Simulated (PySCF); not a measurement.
Saddle-point search, with input and output: C$_{2}$H$_{4}$NSi (charge −1) (part 4 of 4)

The same run, continued: C$_{2}$H$_{4}$NSi, charge −1; HF/LANL2DZ, RHF, dispersion D4, core potentials lanl2dz (PySCF 2.14.0). 

Geometry of the input (Å):
```
C  0.2791  1.8539  -1.1894
C  0.1775  1.0834  -0.2607
Si 0.5512  -0.1699  1.0814
N  -0.1004  -1.7242  0.4693
H  0.3019  2.5461  -1.9946
H  -0.8528  0.9799  1.2378
H  0.4345  -2.0671  -0.3206
H  -1.0743  -1.6950  0.1685
```

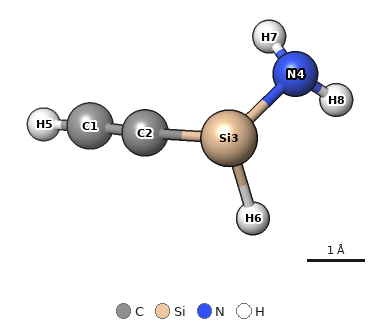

**Figure 1.** The geometry at step 14 of the log (ball-and-stick view, seen at a tilt; atoms are numbered from 1 in the order of the input).

## Trajectory as extended XYZ (Å, eV, eV/Å), 26 of the 27 frames kept, from step=0 to step=26
```
8
Properties=species:S:1:pos:R:3:forces:R:3 step=0 energy=-3703.83776
C     0.2791    1.8539   -1.1894   -0.3843   1.6622  -1.7803
C     0.1775    1.0834   -0.2607    2.2370  -1.3177  -1.3901
Si    0.5512   -0.1699    1.0814   -0.7176   2.1622   1.6287
N    -0.1004   -1.7242    0.4693   -1.4078  -0.0763  -1.4787
H     0.3019    2.5461   -1.9946   -0.1116  -0.1508   0.3680
H    -0.8528    0.9799    1.2378   -0.0797  -1.7653   1.8914
H     0.4345   -2.0671   -0.3206    0.0320  -0.2268   0.4245
H    -1.0743   -1.6950    0.1685    0.4321  -0.2875   0.3365
8
Properties=species:S:1:pos:R:3:forces:R:3 step=1 energy=-3703.91508
C     0.2828    1.8536   -1.1950   -0.4000   1.3840  -1.4628
C     0.1834    1.0835   -0.2618    2.2270  -1.0632  -1.5842
Si    0.5494   -0.1672    1.0891   -0.7971   2.1434   1.5600
N    -0.0975   -1.7221    0.4672   -1.3554  -0.0496  -1.4296
H     0.3020    2.5440   -2.0010   -0.1068  -0.1348   0.3413
H    -0.8651    0.9681    1.2489   -0.0199  -1.7735   1.8375
H     0.4342   -2.0559   -0.3283    0.0483  -0.2338   0.4129
H    -1.0725   -1.6970    0.1727    0.4038  -0.2725   0.3249
8
Properties=species:S:1:pos:R:3:forces:R:3 step=2 energy=-3704.01827
C     0.2881    1.8527   -1.2025   -0.4137   1.0711  -1.1027
C     0.1918    1.0838   -0.2638    2.2005  -0.7807  -1.7735
Si    0.5469   -0.1630    1.0995   -0.9042   2.1145   1.4641
N    -0.0933   -1.7188    0.4641   -1.2841  -0.0153  -1.3617
H     0.3022    2.5407   -2.0095   -0.0991  -0.1152   0.3057
H    -0.8821    0.9513    1.2641    0.0643  -1.7800   1.7617
H     0.4331   -2.0397   -0.3396    0.0704  -0.2423   0.3968
H    -1.0701   -1.6999    0.1793    0.3659  -0.2521   0.3095
8
Properties=species:S:1:pos:R:3:forces:R:3 step=3 energy=-3704.15470
C     0.2957    1.8469   -1.2181   -0.4211   0.7455  -0.7276
C     0.2037    1.0838   -0.2698    2.1447  -0.5009  -1.9125
Si    0.5431   -0.1529    1.1148   -1.0458   2.0721   1.3233
N    -0.0874   -1.7119    0.4654   -1.1874   0.0230  -1.2692
H     0.3026    2.5289   -2.0288   -0.0868  -0.0918   0.2595
H    -0.9060    0.9320    1.2828    0.1816  -1.7736   1.6595
H     0.4315   -2.0169   -0.3486    0.0990  -0.2505   0.3757
H    -1.0666   -1.7029    0.1940    0.3159  -0.2238   0.2913
8
Properties=species:S:1:pos:R:3:forces:R:3 step=4 energy=-3704.32918
C     0.3068    1.8415   -1.2342   -0.4167   0.4517  -0.3773
C     0.2208    1.0849   -0.2768    2.0382  -0.2574  -1.9405
Si    0.5378   -0.1412    1.1339   -1.2232   1.9980   1.1372
N    -0.0789   -1.7033    0.4625   -1.0624   0.0703  -1.1464
H     0.3043    2.5176   -2.0481   -0.0680  -0.0676   0.2022
H    -0.9387    0.9003    1.3090    0.3427  -1.7486   1.5106
H     0.4266   -1.9831   -0.3679    0.1353  -0.2586   0.3459
H    -1.0620   -1.7096    0.2133    0.2541  -0.1878   0.2684
8
Properties=species:S:1:pos:R:3:forces:R:3 step=5 energy=-3704.49624
C     0.3186    1.8355   -1.2502   -0.4017   0.2650  -0.1465
C     0.2390    1.0865   -0.2847    1.9020  -0.1161  -1.8436
Si    0.5316   -0.1280    1.1529   -1.3833   1.9045   0.9481
N    -0.0698   -1.6938    0.4594   -0.9403   0.1102  -1.0253
H     0.3067    2.5057   -2.0676   -0.0474  -0.0496   0.1495
H    -0.9724    0.8658    1.3351    0.5049  -1.6984   1.3535
H     0.4196   -1.9465   -0.3884    0.1681  -0.2615   0.3152
H    -1.0568   -1.7181    0.2352    0.1976  -0.1541   0.2491
8
Properties=species:S:1:pos:R:3:forces:R:3 step=6 energy=-3704.64665
C     0.3305    1.8295   -1.2657   -0.3810   0.1592  -0.0092
C     0.2571    1.0886   -0.2931    1.7502  -0.0488  -1.6714
Si    0.5245   -0.1139    1.1705   -1.5152   1.7968   0.7692
N    -0.0606   -1.6839    0.4564   -0.8287   0.1421  -0.9132
H     0.3100    2.4939   -2.0864   -0.0267  -0.0377   0.1046
H    -1.0047    0.8306    1.3594    0.6559  -1.6273   1.2000
H     0.4109   -1.9094   -0.4083    0.1952  -0.2593   0.2858
H    -1.0510   -1.7285    0.2589    0.1504  -0.1250   0.2343
8
Properties=species:S:1:pos:R:3:forces:R:3 step=7 energy=-3704.78202
C     0.3424    1.8240   -1.2808   -0.3575   0.1042   0.0673
C     0.2748    1.0911   -0.3019    1.5884  -0.0254  -1.4604
Si    0.5161   -0.0988    1.1866   -1.6199   1.6773   0.6039
N    -0.0514   -1.6737    0.4535   -0.7283   0.1677  -0.8100
H     0.3143    2.4830   -2.1046   -0.0066  -0.0309   0.0671
H    -1.0354    0.7945    1.3822    0.7949  -1.5397   1.0513
H     0.4003   -1.8721   -0.4277    0.2166  -0.2526   0.2575
H    -1.0444   -1.7410    0.2842    0.1124  -0.1007   0.2231
8
Properties=species:S:1:pos:R:3:forces:R:3 step=8 energy=-3704.90413
C     0.3542    1.8193   -1.2954   -0.3333   0.0796   0.1064
C     0.2916    1.0941   -0.3110    1.4217  -0.0253  -1.2370
Si    0.5060   -0.0829    1.2012   -1.6991   1.5496   0.4561
N    -0.0422   -1.6632    0.4507   -0.6397   0.1882  -0.7157
H     0.3198    2.4731   -2.1224    0.0126  -0.0282   0.0367
H    -1.0640    0.7575    1.4037    0.9221  -1.4403   0.9085
H     0.3878   -1.8348   -0.4463    0.2325  -0.2423   0.2306
H    -1.0367   -1.7560    0.3111    0.0833  -0.0812   0.2144
8
Properties=species:S:1:pos:R:3:forces:R:3 step=9 energy=-3705.01549
C     0.3657    1.8155   -1.3098   -0.3094   0.0717   0.1236
C     0.3072    1.0978   -0.3203    1.2538  -0.0357  -1.0194
Si    0.4939   -0.0660    1.2142   -1.7554   1.4177   0.3292
N    -0.0330   -1.6525    0.4480   -0.5635   0.2038  -0.6302
H     0.3270    2.4643   -2.1399    0.0303  -0.0286   0.0127
H    -1.0900    0.7195    1.4239    1.0385  -1.3334   0.7722
H     0.3734   -1.7980   -0.4639    0.2433  -0.2290   0.2049
H    -1.0275   -1.7735    0.3395    0.0624  -0.0665   0.2070
8
Properties=species:S:1:pos:R:3:forces:R:3 step=10 energy=-3705.11895
C     0.3767    1.8130   -1.3237   -0.2861   0.0719   0.1288
C     0.3207    1.1024   -0.3297    1.0884  -0.0485  -0.8187
Si    0.4792   -0.0481    1.2255   -1.7877   1.2832   0.2245
N    -0.0240   -1.6415    0.4453   -0.4997   0.2148  -0.5532
H     0.3358    2.4568   -2.1572    0.0461  -0.0310  -0.0052
H    -1.1124    0.6803    1.4425    1.1408  -1.2208   0.6435
H     0.3571   -1.7620   -0.4805    0.2496  -0.2135   0.1806
H    -1.0165   -1.7938    0.3693    0.0486  -0.0561   0.1997
8
Properties=species:S:1:pos:R:3:forces:R:3 step=11 energy=-3705.21695
C     0.3869    1.8118   -1.3370   -0.2638   0.0751   0.1281
C     0.3317    1.1079   -0.3387    0.9282  -0.0599  -0.6414
Si    0.4614   -0.0292    1.2352   -1.7803   1.1417   0.1403
N    -0.0151   -1.6303    0.4428   -0.4476   0.2212  -0.4833
H     0.3465    2.4506   -2.1742    0.0597  -0.0344  -0.0180
H    -1.1306    0.6404    1.4590    1.2114  -1.0984   0.5253
H     0.3390   -1.7273   -0.4958    0.2517  -0.1960   0.1576
H    -1.0032   -1.8169    0.4004    0.0406  -0.0493   0.1914
8
Properties=species:S:1:pos:R:3:forces:R:3 step=12 energy=-3705.30774
C     0.3960    1.8118   -1.3494   -0.2428   0.0782   0.1262
C     0.3395    1.1145   -0.3471    0.7775  -0.0675  -0.4928
Si    0.4407   -0.0096    1.2431   -1.7078   0.9856   0.0731
N    -0.0062   -1.6188    0.4402   -0.4055   0.2234  -0.4194
H     0.3591    2.4455   -2.1905    0.0707  -0.0381  -0.0265
H    -1.1450    0.6009    1.4727    1.2212  -0.9594   0.4222
H     0.3193   -1.6943   -0.5102    0.2496  -0.1765   0.1355
H    -0.9868   -1.8429    0.4328    0.0372  -0.0457   0.1816
8
Properties=species:S:1:pos:R:3:forces:R:3 step=14 energy=-3705.45852
C     0.4115    1.8158   -1.3720   -0.1965   0.0823   0.1112
C     0.3451    1.1310   -0.3625    0.4960  -0.0762  -0.2620
Si    0.3909    0.0325    1.2526   -1.3263   0.6230  -0.0174
N     0.0139   -1.5942    0.4333   -0.3380   0.2141  -0.2965
H     0.3927    2.4373   -2.2226    0.0812  -0.0421  -0.0321
H    -1.1694    0.5245    1.4938    1.0145  -0.6269   0.2524
H     0.2703   -1.6326   -0.5389    0.2278  -0.1280   0.0894
H    -0.9384   -1.9073    0.5079    0.0412  -0.0462   0.1550
8
Properties=species:S:1:pos:R:3:forces:R:3 step=15 energy=-3705.50762
C     0.4166    1.8195   -1.3811   -0.1708   0.0828   0.0944
C     0.3428    1.1395   -0.3694    0.3798  -0.0775  -0.1820
Si    0.3666    0.0515    1.2530   -1.0744   0.4587  -0.0336
N     0.0228   -1.5823    0.4291   -0.3095   0.2014  -0.2437
H     0.4120    2.4349   -2.2363    0.0787  -0.0408  -0.0299
H    -1.1797    0.4934    1.5025    0.8423  -0.4726   0.1870
H     0.2445   -1.6093   -0.5513    0.2079  -0.1037   0.0687
H    -0.9090   -1.9401    0.5451    0.0460  -0.0482   0.1391
8
Properties=species:S:1:pos:R:3:forces:R:3 step=16 energy=-3705.54362
C     0.4200    1.8245   -1.3892   -0.1422   0.0779   0.0760
C     0.3376    1.1477   -0.3763    0.2765  -0.0735  -0.1211
Si    0.3428    0.0691    1.2510   -0.8041   0.3119  -0.0361
N     0.0303   -1.5706    0.4245   -0.2794   0.1835  -0.1957
H     0.4327    2.4338   -2.2486    0.0712  -0.0371  -0.0255
H    -1.1887    0.4663    1.5110    0.6452  -0.3325   0.1310
H     0.2186   -1.5910   -0.5623    0.1824  -0.0806   0.0499
H    -0.8767   -1.9728    0.5816    0.0505  -0.0497   0.1214
8
Properties=species:S:1:pos:R:3:forces:R:3 step=17 energy=-3705.56892
C     0.4217    1.8309   -1.3964   -0.1090   0.0667   0.0555
C     0.3298    1.1557   -0.3836    0.1844  -0.0640  -0.0741
Si    0.3199    0.0852    1.2468   -0.5288   0.1847  -0.0286
N     0.0358   -1.5590    0.4196   -0.2441   0.1603  -0.1518
H     0.4548    2.4342   -2.2595    0.0581  -0.0304  -0.0194
H    -1.1968    0.4434    1.5195    0.4352  -0.2086   0.0835
H     0.1930   -1.5781   -0.5720    0.1511  -0.0591   0.0331
H    -0.8416   -2.0053    0.6173    0.0532  -0.0497   0.1018
8
Properties=species:S:1:pos:R:3:forces:R:3 step=18 energy=-3705.58575
C     0.4213    1.8394   -1.4030   -0.0683   0.0478   0.0307
C     0.3196    1.1632   -0.3920    0.1011  -0.0498  -0.0349
Si    0.2981    0.0998    1.2400   -0.2640   0.0799  -0.0134
N     0.0380   -1.5473    0.4142   -0.1965   0.1309  -0.1103
H     0.4785    2.4368   -2.2689    0.0381  -0.0196  -0.0119
H    -1.2037    0.4248    1.5287    0.2259  -0.1022   0.0437
H     0.1688   -1.5715   -0.5801    0.1125  -0.0398   0.0168
H    -0.8039   -2.0382    0.6527    0.0510  -0.0472   0.0793
8
Properties=species:S:1:pos:R:3:forces:R:3 step=19 energy=-3705.59673
C     0.4177    1.8539   -1.4096   -0.0069   0.0198  -0.0151
C     0.3064    1.1713   -0.4043    0.0157  -0.0410   0.0198
Si    0.2782    0.1120    1.2279   -0.0143   0.0059   0.0084
N     0.0311   -1.5350    0.4084   -0.1098   0.0882  -0.0620
H     0.5059    2.4459   -2.2765    0.0052  -0.0004  -0.0022
H    -1.2069    0.4115    1.5410    0.0200  -0.0070   0.0129
H     0.1497   -1.5789   -0.5853    0.0595  -0.0243  -0.0089
H    -0.7655   -2.0737    0.6901    0.0305  -0.0412   0.0470
8
Properties=species:S:1:pos:R:3:forces:R:3 step=20 energy=-3705.59968
C     0.4148    1.8643   -1.4102    0.0127   0.0139  -0.0334
C     0.3015    1.1752   -0.4096   -0.0191  -0.0372   0.0430
Si    0.2738    0.1120    1.2204    0.0777   0.0050   0.0111
N     0.0176   -1.5292    0.4028   -0.0475   0.0463  -0.0255
H     0.5108    2.4586   -2.2747   -0.0040   0.0028   0.0025
H    -1.2016    0.4098    1.5517   -0.0536   0.0213   0.0064
H     0.1595   -1.5964   -0.5853    0.0294  -0.0187  -0.0230
H    -0.7598   -2.0872    0.6964    0.0043  -0.0333   0.0189
8
Properties=species:S:1:pos:R:3:forces:R:3 step=21 energy=-3705.60104
C     0.4059    1.8680   -1.4126    0.0097  -0.0006  -0.0105
C     0.2983    1.1769   -0.4124   -0.0135  -0.0099   0.0146
Si    0.2837    0.1103    1.2159    0.0089   0.0215   0.0083
N     0.0071   -1.5251    0.3997   -0.0160   0.0098   0.0005
H     0.4959    2.4640   -2.2766   -0.0038   0.0025   0.0009
H    -1.1901    0.4182    1.5654    0.0081  -0.0026  -0.0007
H     0.1816   -1.6166   -0.5808    0.0138  -0.0090  -0.0096
H    -0.7656   -2.0886    0.6932   -0.0072  -0.0116  -0.0035
8
Properties=species:S:1:pos:R:3:forces:R:3 step=22 energy=-3705.60115
C     0.4045    1.8615   -1.4212   -0.0112  -0.0079   0.0268
C     0.2972    1.1760   -0.4166    0.0027   0.0185  -0.0305
Si    0.2856    0.1165    1.2153   -0.0126   0.0096   0.0042
N     0.0035   -1.5197    0.4039   -0.0029  -0.0066   0.0067
H     0.4875    2.4560   -2.2870    0.0054  -0.0057  -0.0008
H    -1.1872    0.4299    1.5681    0.0197  -0.0089  -0.0015
H     0.1873   -1.6228   -0.5737    0.0050  -0.0004   0.0017
H    -0.7616   -2.0904    0.7028   -0.0062   0.0014  -0.0066
8
Properties=species:S:1:pos:R:3:forces:R:3 step=23 energy=-3705.60110
C     0.4058    1.8613   -1.4205    0.0012  -0.0066   0.0080
C     0.2971    1.1764   -0.4160   -0.0015   0.0084  -0.0111
Si    0.2828    0.1175    1.2161   -0.0165   0.0057   0.0045
N     0.0036   -1.5192    0.4039   -0.0025  -0.0028   0.0032
H     0.4944    2.4530   -2.2876   -0.0010   0.0009  -0.0005
H    -1.1910    0.4300    1.5660    0.0197  -0.0070  -0.0023
H     0.1829   -1.6194   -0.5750    0.0034  -0.0003   0.0021
H    -0.7589   -2.0925    0.7047   -0.0028   0.0017  -0.0040
8
Properties=species:S:1:pos:R:3:forces:R:3 step=24 energy=-3705.60114
C     0.4039    1.8627   -1.4196   -0.0025  -0.0015   0.0061
C     0.2965    1.1769   -0.4156   -0.0013   0.0049  -0.0079
Si    0.2844    0.1164    1.2157   -0.0098   0.0057   0.0015
N     0.0041   -1.5196    0.4027   -0.0017  -0.0049   0.0047
H     0.4898    2.4559   -2.2860    0.0014  -0.0009  -0.0009
H    -1.1885    0.4279    1.5676    0.0138  -0.0054   0.0000
H     0.1857   -1.6206   -0.5755    0.0043  -0.0006   0.0018
H    -0.7592   -2.0924    0.7024   -0.0041   0.0028  -0.0054
8
Properties=species:S:1:pos:R:3:forces:R:3 step=25 energy=-3705.60112
C     0.4053    1.8642   -1.4167   -0.0050   0.0015   0.0048
C     0.2965    1.1773   -0.4135    0.0002   0.0024  -0.0051
Si    0.2823    0.1148    1.2166    0.0064   0.0008  -0.0041
N     0.0047   -1.5204    0.4003   -0.0021  -0.0012   0.0045
H     0.4916    2.4587   -2.2821    0.0026  -0.0027   0.0000
H    -1.1901    0.4249    1.5665   -0.0028  -0.0015   0.0026
H     0.1841   -1.6176   -0.5788    0.0041  -0.0012   0.0006
H    -0.7577   -2.0949    0.6993   -0.0033   0.0018  -0.0035
8
Properties=species:S:1:pos:R:3:forces:R:3 step=26 energy=-3705.60111
C     0.4053    1.8649   -1.4159   -0.0014   0.0009   0.0005
C     0.2964    1.1776   -0.4131   -0.0003  -0.0005  -0.0008
Si    0.2823    0.1144    1.2165   -0.0037   0.0018  -0.0020
N     0.0046   -1.5205    0.3997   -0.0009  -0.0007   0.0035
H     0.4929    2.4590   -2.2815    0.0006  -0.0002  -0.0004
H    -1.1908    0.4244    1.5664    0.0050  -0.0024   0.0017
H     0.1831   -1.6172   -0.5796    0.0037  -0.0010   0.0006
H    -0.7570   -2.0956    0.6992   -0.0030   0.0021  -0.0031
```

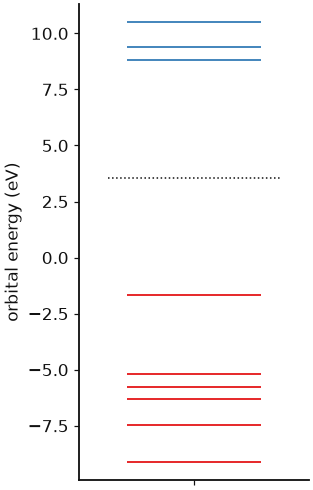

**Figure 2.** Orbital energies near the frontier; the dotted line parts filled from empty levels, and levels within 0.02 eV of each other stand side by side. Highest filled −1.66 eV, lowest empty 8.79 eV, 10.45 eV apart.

## Results in brief

- outcome: converged
- total energy: −136.178329 hartree
- dispersion energy: −0.024557 hartree
- basis functions: 43
- HOMO: −1.66 eV
- LUMO: 8.79 eV
- hardware: 1 thread of Intel Xeon @ 2.50GHz (Skylake/Cascade Lake), 189 GiB of memory available, shared host
- wall time: 1.9 min
- peak memory: 0.26 GiB

Also noted for this run: dipole of an ion depends on the origin.
